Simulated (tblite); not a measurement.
# C$_{11}$H$_{26}$O$_{3}$Si$_{10}$: geometry relaxation (part 1 of 3)

C$_{11}$H$_{26}$O$_{3}$Si$_{10}$, computed with GFN2-xTB geometry optimisation, gas phase (tblite 0.8.0).

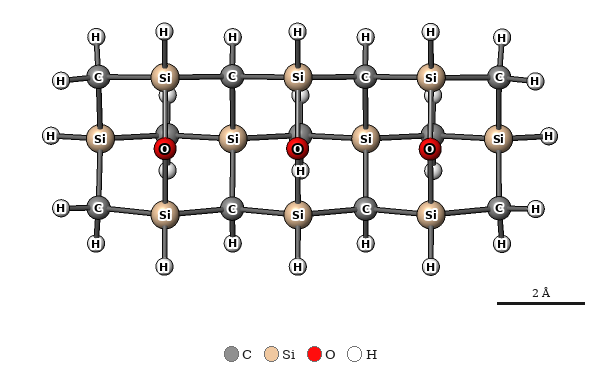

Fig. 1: The input geometry (ball-and-stick view, seen on its broad side). Bond lengths as drawn: C–H 1.07 to 1.08 Å, C–Si 1.86 to 1.88 Å, H–Si 1.42 to 1.43 Å and O–Si 1.76 to 1.77 Å.

Input:
```
{"job": {"kind": "relax", "xc": "GFN2-xTB", "basis": "xTB"}, "charge": 0, "multiplicity": 1}
C     -1.942300    -2.173200     2.169800
C     -1.953100     0.002600    -0.006900
C     -1.942000     2.169100    -2.170400
C      0.200700     0.009100    -2.178200
C      0.220600    -2.201400     4.353100
Si     1.258100    -1.051200     3.300200
Si    -0.873200    -3.255100     3.253500
C      0.204800    -0.002000     2.173500
C      0.204100    -2.174100     0.004300
Si     1.259100    -1.127700    -1.125300
Si     1.259300    -3.304000     1.048600
Si    -0.877100    -1.087100     1.085100
C      0.218200    -4.349000     2.205200
C      0.223800     4.349100    -2.202900
C      0.219400     2.205300    -4.349500
Si     1.259500     1.051300    -3.296500
Si    -0.872900     3.258700    -3.255900
C      0.200300     2.168600    -0.005700
Si     1.260800     3.304600    -1.048200
Si     1.264700     1.127800     1.129600
Si    -0.876900     1.088900    -1.083600
O      2.023600    -2.167100     2.168400
O      2.025300     0.004600     0.006600
O      2.020300     2.164300    -2.170100
H     -2.567900    -1.551200     2.790100
H     -2.574500    -2.790100     1.556300
H     -2.570100    -0.615500    -0.618500
H     -2.571400     0.618400     0.619000
H     -2.567800     1.554200    -2.791200
H     -2.567300     2.789600    -1.550400
H     -0.437600    -0.602000    -2.780500
H      0.860800    -2.833500     4.929200
H     -0.392300    -1.623200     5.011600
H      2.120400    -0.251100     4.106600
H     -1.703100    -4.071000     4.069500
H     -0.440700     0.604800     2.776500
H     -0.442000    -2.779300    -0.606700
H      2.119700    -1.924800    -1.929900
H      2.119400    -4.106800     0.249700
H      0.857900    -4.925600     2.836000
H     -0.391400    -5.015800     1.627100
H      0.868600     4.923400    -2.831100
H     -0.386400     5.014500    -1.626900
H      0.865300     2.834300    -4.930800
H     -0.395000     1.625000    -5.011100
H      2.116400     0.251400    -4.106300
H     -1.701900     4.072900    -4.073400
H     -0.441500     2.782000     0.604900
H      2.119900     4.103300    -0.249600
H      2.120700     1.928000     1.929300
```

The first line tells a small driver script what to run in tblite; the rest is the geometry in Å.

Launch command:
```bash
OMP_NUM_THREADS=2 python <driver script> task.json out
```

Log:
```
step      E/eV     max force
  0   -1810.06909    3.571
  1   -1811.04468    1.769
  2   -1811.42191    0.715
  3   -1811.49217    0.656
  4   -1811.91162    0.663
  5   -1812.04417    0.672
  6   -1812.26429    0.460
  7   -1812.32093    0.432
  8   -1812.39016    0.260
  9   -1812.41800    0.282
 10   -1812.46245    0.243
 11   -1812.49147    0.308
 12   -1812.51509    0.230
 13   -1812.52638    0.167
 14   -1812.53386    0.110
 15   -1812.53944    0.126
 16   -1812.54324    0.096
 17   -1812.54486    0.043
 18   -1812.54548    0.043
 19   -1812.54598    0.045
 20   -1812.54665    0.054
 21   -1812.54744    0.046
 22   -1812.54817    0.043
 23   -1812.54877    0.040
 24   -1812.54927    0.037
 25   -1812.54976    0.046
 26   -1812.55026    0.044
 27   -1812.55079    0.035
 28   -1812.55129    0.040
 29   -1812.55168    0.028
 30   -1812.55196    0.023
 31   -1812.55220    0.024
 32   -1812.55248    0.035
 33   -1812.55283    0.036
 34   -1812.55321    0.029
 35   -1812.55355    0.026
 36   -1812.55381    0.026
 37   -1812.55401    0.023
 38   -1812.55417    0.018
```

Trajectory as extended XYZ (Å, eV, eV/Å), 17 of the 24 frames kept, from step=0 to step=38:
```
50
Properties=species:S:1:pos:R:3:forces:R:3 step=0 energy=-1810.06909
C    -1.9423   -2.1732    2.1698   -0.2500  -0.0700   0.2010
C    -1.9531    0.0026   -0.0069    0.1770  -0.0060   0.3090
C    -1.9420    2.1691   -2.1704   -0.1630   0.3110  -0.1890
C     0.2007    0.0091   -2.1782   -0.0820  -0.3440   0.0810
C     0.2206   -2.2014    4.3531   -0.1680   0.1600  -0.2450
Si    1.2581   -1.0512    3.3002    0.7400  -2.1410  -2.3170
Si   -0.8732   -3.2551    3.2535    0.3380   0.2940  -0.1120
C     0.2048   -0.0020    2.1735   -0.2250   0.1380   0.1510
C     0.2041   -2.1741    0.0043   -0.2430  -0.2670  -0.2600
Si    1.2591   -1.1277   -1.1253    0.5810   2.5870   2.3310
Si    1.2593   -3.3040    1.0486    0.6610   2.3980   2.2460
Si   -0.8771   -1.0871    1.0851    0.2910   0.3190  -0.2300
C     0.2182   -4.3490    2.2052   -0.1120   0.0750  -0.3500
C     0.2238    4.3491   -2.2029   -0.1630  -0.1070   0.2380
C     0.2194    2.2053   -4.3495   -0.0590  -0.2390   0.0520
Si    1.2595    1.0513   -3.2965    0.7020   2.2660   2.1960
Si   -0.8729    3.2587   -3.2559    0.3110  -0.3090   0.2690
C     0.2003    2.1686   -0.0057   -0.0550   0.4520   0.3820
Si    1.2608    3.3046   -1.0482    0.5580  -2.5650  -2.1830
Si    1.2647    1.1278    1.1296    0.5190  -2.4580  -2.5380
Si   -0.8769    1.0889   -1.0836    0.3070  -0.2900   0.0370
O     2.0236   -2.1671    2.1684   -1.3250  -0.1540   0.1010
O     2.0253    0.0046    0.0066   -1.4830  -0.0500  -0.0510
O     2.0203    2.1643   -2.1701   -1.2640   0.1790  -0.0670
H    -2.5679   -1.5512    2.7901   -0.3130   0.0560   0.0860
H    -2.5745   -2.7901    1.5563   -0.3580  -0.1330  -0.1190
H    -2.5701   -0.6155   -0.6185   -0.5740  -0.2610  -0.2840
H    -2.5714    0.6184    0.6190   -0.4310   0.1350   0.1160
H    -2.5678    1.5542   -2.7912   -0.3840  -0.1220  -0.1320
H    -2.5673    2.7896   -1.5504   -0.3550   0.0990   0.0690
H    -0.4376   -0.6020   -2.7805   -0.4020  -0.4400  -0.4620
H     0.8608   -2.8335    4.9292    0.2810  -0.2710   0.4450
H    -0.3923   -1.6232    5.0116   -0.2300   0.2280   0.5380
H     2.1204   -0.2511    4.1066    0.8380   0.3010   0.3340
H    -1.7031   -4.0710    4.0695   -0.7900  -0.7820   0.7840
H    -0.4407    0.6048    2.7765   -0.3440   0.4120   0.4280
H    -0.4420   -2.7793   -0.6067   -0.2670  -0.3510  -0.3390
H     2.1197   -1.9248   -1.9299    0.9100  -0.3910  -0.3850
H     2.1194   -4.1068    0.2497    0.8890  -0.3870  -0.3460
H     0.8579   -4.9256    2.8360    0.3130  -0.4510   0.3040
H    -0.3914   -5.0158    1.6271   -0.1910  -0.4600  -0.1830
H     0.8686    4.9234   -2.8311    0.2890   0.4540  -0.3090
H    -0.3864    5.0145   -1.6269   -0.2130   0.5070   0.2100
H     0.8653    2.8343   -4.9308    0.1860   0.1920  -0.3620
H    -0.3950    1.6250   -5.0111   -0.1560  -0.1620  -0.4570
H     2.1164    0.2514   -4.1063    0.8590  -0.3200  -0.3540
H    -1.7019    4.0729   -4.0734   -0.7970   0.7960  -0.7800
H    -0.4415    2.7820    0.6049   -0.2460   0.3040   0.3150
H     2.1199    4.1033   -0.2496    0.9370   0.4210   0.3910
H     2.1207    1.9280    1.9293    0.9560   0.4480   0.4390
50
Properties=species:S:1:pos:R:3:forces:R:3 step=1 energy=-1811.04468
C    -1.9459   -2.1742    2.1727   -0.1900   0.0130  -0.0040
C    -1.9506    0.0025   -0.0025   -0.2200  -0.0740   0.0390
C    -1.9443    2.1736   -2.1731   -0.2010   0.0420  -0.0470
C     0.1995    0.0042   -2.1770   -0.0570  -0.2330  -0.0820
C     0.2182   -2.1991    4.3496    0.0840   0.0900   0.1380
Si    1.2687   -1.0818    3.2671    0.7100  -1.0180  -1.1390
Si   -0.8683   -3.2508    3.2519   -0.1870  -0.1640   0.1870
C     0.2016    0.0000    2.1757   -0.1080   0.1400   0.1110
C     0.2006   -2.1779    0.0006   -0.0760  -0.0840  -0.1720
Si    1.2674   -1.0907   -1.0920    0.6640   1.1670   1.1510
Si    1.2688   -3.2697    1.0807    0.7080   1.1700   1.0460
Si   -0.8730   -1.0825    1.0818   -0.0050   0.0380  -0.0290
C     0.2166   -4.3479    2.2002    0.1230  -0.1610  -0.0970
C     0.2215    4.3476   -2.1995    0.0870   0.1560   0.0810
C     0.2185    2.2019   -4.3488    0.0970  -0.1150  -0.1450
Si    1.2695    1.0836   -3.2651    0.6710   1.0250   1.0590
Si   -0.8685    3.2542   -3.2521   -0.1630   0.1610  -0.1850
C     0.1996    2.1750   -0.0003   -0.0270   0.1620   0.1900
Si    1.2687    3.2679   -1.0794    0.7030  -1.1970  -1.0210
Si    1.2721    1.0926    1.0933    0.5990  -1.1080  -1.1280
Si   -0.8725    1.0847   -1.0830   -0.0020  -0.0450   0.0170
O     2.0047   -2.1693    2.1698   -0.7690  -0.0950   0.0500
O     2.0041    0.0038    0.0058   -0.8840  -0.0780  -0.0930
O     2.0023    2.1668   -2.1711   -0.7170   0.1350  -0.0030
H    -2.5724   -1.5504    2.7914   -0.2870   0.0360   0.0690
H    -2.5796   -2.7920    1.5546   -0.2650  -0.0550  -0.0340
H    -2.5783   -0.6192   -0.6225   -0.2960  -0.0230  -0.0300
H    -2.5776    0.6203    0.6207   -0.3130   0.0490   0.0360
H    -2.5733    1.5524   -2.7931   -0.2770  -0.0200  -0.0450
H    -2.5723    2.7910   -1.5494   -0.2940   0.0620   0.0230
H    -0.4433   -0.6083   -2.7871   -0.1300  -0.2880  -0.2940
H     0.8648   -2.8374    4.9356    0.0310  -0.0350   0.2160
H    -0.3956   -1.6199    5.0193   -0.0320   0.1310   0.2980
H     2.1324   -0.2468    4.1113    0.3780  -0.1880  -0.1710
H    -1.7144   -4.0822    4.0807   -0.4390  -0.4500   0.4530
H    -0.4456    0.6107    2.7827   -0.1230   0.2950   0.3080
H    -0.4458   -2.7843   -0.6116   -0.1210  -0.3030  -0.2920
H     2.1327   -1.9304   -1.9354    0.3710   0.1860   0.1890
H     2.1321   -4.1124    0.2447    0.3830   0.1650   0.1870
H     0.8623   -4.9321    2.8404    0.0530  -0.2210   0.0500
H    -0.3941   -5.0224    1.6245   -0.0560  -0.2990  -0.1500
H     0.8727    4.9299   -2.8355    0.0360   0.2250  -0.0630
H    -0.3895    5.0218   -1.6239   -0.0510   0.3130   0.1500
H     0.8679    2.8370   -4.9360    0.0110   0.0330  -0.2070
H    -0.3972    1.6226   -5.0177   -0.0160  -0.1230  -0.2920
H     2.1287    0.2468   -4.1114    0.3870   0.1810   0.1670
H    -1.7133    4.0843   -4.0845   -0.4310   0.4440  -0.4340
H    -0.4450    2.7863    0.6094   -0.1240   0.2890   0.2990
H     2.1333    4.1093   -0.2440    0.3870  -0.1640  -0.1830
H     2.1343    1.9344    1.9356    0.3770  -0.1700  -0.1760
50
Properties=species:S:1:pos:R:3:forces:R:3 step=3 energy=-1811.49217
C    -1.9541   -2.1744    2.1735   -0.1430  -0.0610   0.0660
C    -1.9601    0.0006   -0.0007   -0.2380  -0.0010  -0.0160
C    -1.9527    2.1759   -2.1753   -0.1420   0.0550  -0.0580
C     0.1993   -0.0039   -2.1801    0.0140  -0.0450  -0.0720
C     0.2216   -2.1952    4.3537    0.0350   0.0040   0.0670
Si    1.2898   -1.1134    3.2317   -0.0510   0.1350   0.1430
Si   -0.8766   -3.2588    3.2603   -0.2310  -0.2540   0.2260
C     0.1995    0.0052    2.1797    0.0110   0.0550   0.0540
C     0.1995   -2.1810   -0.0057    0.0170  -0.0330  -0.0520
Si    1.2863   -1.0550   -1.0567   -0.0660  -0.2060  -0.1720
Si    1.2897   -3.2332    1.1131   -0.0490  -0.1430  -0.1520
Si   -0.8749   -1.0816    1.0808   -0.1390  -0.0530   0.0340
C     0.2211   -4.3530    2.1960    0.0340  -0.0660   0.0160
C     0.2248    4.3525   -2.1958    0.0340   0.0710  -0.0020
C     0.2223    2.1974   -4.3534    0.0240   0.0030  -0.0590
Si    1.2893    1.1151   -3.2323   -0.0530  -0.1610  -0.1330
Si   -0.8759    3.2621   -3.2605   -0.2160   0.2560  -0.2460
C     0.1999    2.1808    0.0067   -0.0030   0.0270   0.0420
Si    1.2897    3.2307   -1.1113   -0.0230   0.1710   0.1320
Si    1.2883    1.0587    1.0589   -0.0910   0.1770   0.1910
Si   -0.8744    1.0831   -1.0824   -0.1410   0.0320  -0.0130
O     1.9833   -2.1726    2.1717    0.2360  -0.0120   0.0150
O     1.9788    0.0009    0.0023    0.1910  -0.0110  -0.0220
O     1.9829    2.1716   -2.1712    0.2530   0.0180  -0.0070
H    -2.5841   -1.5495    2.7936   -0.2030  -0.0230   0.0000
H    -2.5905   -2.7938    1.5536   -0.1810   0.0140   0.0280
H    -2.5911   -0.6202   -0.6237   -0.2150   0.0260   0.0310
H    -2.5905    0.6217    0.6216   -0.2270  -0.0170  -0.0200
H    -2.5849    1.5520   -2.7946   -0.1970   0.0370   0.0110
H    -2.5844    2.7930   -1.5491   -0.2040   0.0010  -0.0390
H    -0.4465   -0.6198   -2.7987    0.1460  -0.1200  -0.1120
H     0.8659   -2.8387    4.9450   -0.0410   0.0450   0.1390
H    -0.3952   -1.6146    5.0306    0.1500   0.0710   0.0870
H     2.1481   -0.2573    4.1013    0.2400  -0.4100  -0.4150
H    -1.7321   -4.1004    4.0991   -0.2190  -0.2410   0.2450
H    -0.4484    0.6222    2.7947    0.1480   0.1150   0.1300
H    -0.4484   -2.7960   -0.6228    0.1510  -0.1250  -0.1180
H     2.1481   -1.9197   -1.9246    0.2180   0.4350   0.4390
H     2.1479   -4.1026    0.2552    0.2320   0.4210   0.4200
H     0.8644   -4.9418    2.8423   -0.0270  -0.1450  -0.0420
H    -0.3945   -5.0334    1.6186    0.1410  -0.0830  -0.0800
H     0.8740    4.9397   -2.8379   -0.0450   0.1440   0.0340
H    -0.3897    5.0334   -1.6179    0.1430   0.0910   0.0760
H     0.8682    2.8382   -4.9450   -0.0420  -0.0320  -0.1470
H    -0.3963    1.6175   -5.0288    0.1470  -0.0790  -0.1010
H     2.1448    0.2570   -4.1016    0.2490   0.4070   0.4080
H    -1.7306    4.1023   -4.1021   -0.2130   0.2380  -0.2340
H    -0.4478    2.7976    0.6210    0.1380   0.1300   0.1340
H     2.1494    4.0996   -0.2542    0.2310  -0.4210  -0.4190
H     2.1500    1.9244    1.9255    0.2150  -0.4350  -0.4360
50
Properties=species:S:1:pos:R:3:forces:R:3 step=4 energy=-1811.91162
C    -1.9825   -2.1834    2.1846    0.0330  -0.2640   0.2700
C    -2.0011    0.0002   -0.0001    0.1300  -0.0190   0.0060
C    -1.9804    2.1868   -2.1855    0.0470   0.2390  -0.2370
C     0.2042   -0.0171   -2.1919   -0.4670   0.1250   0.0780
C     0.2295   -2.1898    4.3639   -0.4290  -0.4030   0.0170
Si    1.2963   -1.1203    3.2231   -0.4500  -0.2430  -0.1170
Si   -0.9154   -3.3010    3.2993    0.1970   0.1380  -0.0690
C     0.2019    0.0173    2.1904   -0.4350  -0.1780   0.0080
C     0.2031   -2.1886   -0.0186   -0.4440  -0.0710   0.1620
Si    1.2875   -1.0548   -1.0527   -0.3610   0.3020   0.1790
Si    1.2959   -3.2235    1.1182   -0.4720   0.1020   0.2810
Si   -0.8967   -1.0875    1.0840    0.0650   0.0140   0.0560
C     0.2292   -4.3644    2.1924   -0.3820  -0.0330   0.3490
C     0.2324    4.3643   -2.1909   -0.3880   0.0480  -0.3780
C     0.2293    2.1925   -4.3638   -0.3910   0.3600  -0.0440
Si    1.2942    1.1180   -3.2246   -0.3560   0.3780   0.1910
Si   -0.9119    3.3044   -3.3019    0.1540  -0.1530   0.1610
C     0.2022    2.1899    0.0192   -0.4200   0.0650  -0.1580
Si    1.2993    3.2240   -1.1193   -0.5250  -0.1500  -0.2190
Si    1.2830    1.0563    1.0580   -0.1670  -0.3540  -0.3860
Si   -0.8965    1.0852   -1.0834    0.0900   0.0640  -0.1210
O     2.0022   -2.1770    2.1757    0.1280   0.0150  -0.0130
O     1.9885   -0.0036   -0.0042   -0.0170   0.1880   0.2010
O     2.0060    2.1785   -2.1722    0.0750  -0.1430  -0.1240
H    -2.6234   -1.5522    2.7952   -0.0590  -0.0970  -0.0340
H    -2.6262   -2.7934    1.5565   -0.0710   0.0280   0.0850
H    -2.6342   -0.6185   -0.6214   -0.1790  -0.0070  -0.0030
H    -2.6343    0.6204    0.6194   -0.1810   0.0050   0.0130
H    -2.6238    1.5564   -2.7947   -0.0500   0.1000   0.0280
H    -2.6243    2.7948   -1.5544   -0.0510  -0.0250  -0.1020
H    -0.4294   -0.6481   -2.8258    0.2660   0.1160   0.1000
H     0.8622   -2.8348    4.9746   -0.0340   0.1120  -0.0310
H    -0.3738   -1.5993    5.0538    0.1650   0.0130  -0.0960
H     2.1975   -0.3244    4.0339    0.6000  -0.0090  -0.0090
H    -1.7803   -4.1522    4.1516    0.0370  -0.0120   0.0130
H    -0.4303    0.6495    2.8246    0.2640  -0.1290  -0.0980
H    -0.4291   -2.8244   -0.6499    0.2730   0.1070   0.1200
H     2.1946   -1.8492   -1.8535    0.6590  -0.0570  -0.0460
H     2.1966   -4.0348    0.3235    0.6040   0.0010   0.0030
H     0.8639   -4.9726    2.8395   -0.0550   0.0410  -0.1420
H    -0.3745   -5.0553    1.6019    0.1890   0.1010   0.0050
H     0.8700    4.9704   -2.8366   -0.0520  -0.0260   0.1280
H    -0.3695    5.0571   -1.6016    0.1790  -0.1000   0.0010
H     0.8633    2.8356   -4.9751   -0.0310  -0.1150   0.0290
H    -0.3746    1.6014   -5.0534    0.1720  -0.0040   0.1030
H     2.1960    0.3233   -4.0355    0.6040   0.0110   0.0030
H    -1.7778    4.1537   -4.1525    0.0270   0.0310  -0.0280
H    -0.4307    2.8265    0.6508    0.2890  -0.1230  -0.1450
H     2.1984    4.0322   -0.3219    0.6190   0.0180   0.0130
H     2.1966    1.8548    1.8555    0.6020  -0.0070  -0.0030
50
Properties=species:S:1:pos:R:3:forces:R:3 step=6 energy=-1812.26429
C    -2.0153   -2.2099    2.2134    0.0600  -0.0870   0.0760
C    -2.0455   -0.0006    0.0006    0.1110   0.0160  -0.0070
C    -2.0127    2.2139   -2.2115    0.0570   0.0800  -0.0780
C     0.1833   -0.0206   -2.1989   -0.2490   0.3120   0.1550
C     0.2128   -2.2092    4.3780   -0.2960  -0.2250  -0.0600
Si    1.2743   -1.1451    3.2090    0.0110  -0.1440   0.1410
Si   -0.9550   -3.3466    3.3444    0.0900   0.1700  -0.1110
C     0.1802    0.0176    2.1997   -0.2110  -0.2500  -0.1680
C     0.1823   -2.1977   -0.0198   -0.2350   0.1240   0.2720
Si    1.2646   -1.0375   -1.0373    0.1120   0.0320   0.0100
Si    1.2727   -3.2090    1.1434    0.0300  -0.1570   0.1720
Si   -0.9275   -1.0966    1.0942   -0.2570  -0.0300   0.0920
C     0.2149   -4.3798    2.2112   -0.2990   0.0680   0.2040
C     0.2174    4.3811   -2.2096   -0.2890  -0.0750  -0.2150
C     0.2136    2.2102   -4.3787   -0.2730   0.2060   0.0570
Si    1.2760    1.1448   -3.2082    0.0090   0.1370  -0.1710
Si   -0.9507    3.3490   -3.3453    0.0490  -0.1870   0.1620
C     0.1814    2.2002    0.0200   -0.2110  -0.1430  -0.2550
Si    1.2768    3.2099   -1.1442    0.0030   0.1090  -0.1380
Si    1.2634    1.0349    1.0367    0.0800   0.0250   0.0070
Si   -0.9266    1.0944   -1.0934   -0.2520   0.0880  -0.1000
O     2.0315   -2.1811    2.1794   -0.3060   0.0280  -0.0180
O     1.9985    0.0010   -0.0014   -0.2320  -0.0140   0.0000
O     2.0370    2.1790   -2.1795   -0.3480   0.0030   0.0390
H    -2.6751   -1.5638    2.7956    0.1190  -0.1670   0.0450
H    -2.6744   -2.7917    1.5676    0.0900  -0.0590   0.1530
H    -2.6980   -0.6153   -0.6171    0.0640   0.0490   0.0540
H    -2.6986    0.6170    0.6156    0.0770  -0.0670  -0.0550
H    -2.6742    1.5703   -2.7935    0.1190   0.1420  -0.0690
H    -2.6759    2.7959   -1.5695    0.1260   0.0590  -0.1370
H    -0.3929   -0.6770   -2.8547    0.0510   0.1630   0.1140
H     0.8555   -2.8229    5.0083    0.0240  -0.0250  -0.1330
H    -0.3378   -1.5789    5.0757   -0.0740  -0.0240  -0.1590
H     2.3013   -0.4107    3.9473    0.2500  -0.0820  -0.0580
H    -1.8343   -4.2145    4.2149    0.3060   0.2400  -0.2450
H    -0.3929    0.6762    2.8569    0.0510  -0.1750  -0.1340
H    -0.3903   -2.8549   -0.6775    0.0370   0.1170   0.1550
H     2.2999   -1.7636   -1.7663    0.3140   0.0210   0.0290
H     2.2999   -3.9484    0.4108    0.2520   0.0540   0.0740
H     0.8597   -5.0074    2.8271   -0.0050   0.1410  -0.0110
H    -0.3388   -5.0756    1.5809   -0.0450   0.1450   0.0400
H     0.8619    5.0062   -2.8270    0.0160  -0.1200  -0.0030
H    -0.3343    5.0797   -1.5806   -0.0470  -0.1590  -0.0380
H     0.8553    2.8252   -5.0096    0.0260   0.0070   0.1420
H    -0.3381    1.5805   -5.0769   -0.0610   0.0330   0.1760
H     2.3016    0.4094   -3.9504    0.2330   0.0940   0.0710
H    -1.8308    4.2164   -4.2138    0.3030  -0.2320   0.2360
H    -0.3932    2.8563    0.6799    0.0710  -0.1430  -0.1960
H     2.3030    3.9472   -0.4077    0.2510  -0.0570  -0.0840
H     2.2974    1.7654    1.7660    0.2980  -0.0410  -0.0370
```

Timing: the GFN2-xTB geometry optimisation behind this (50 atoms in its input) took 8 s (wall time) on 2 threads of Intel Xeon Platinum 8259CL, with a peak memory of 0.16 GiB. The host was shared with other jobs, which can slow a run.
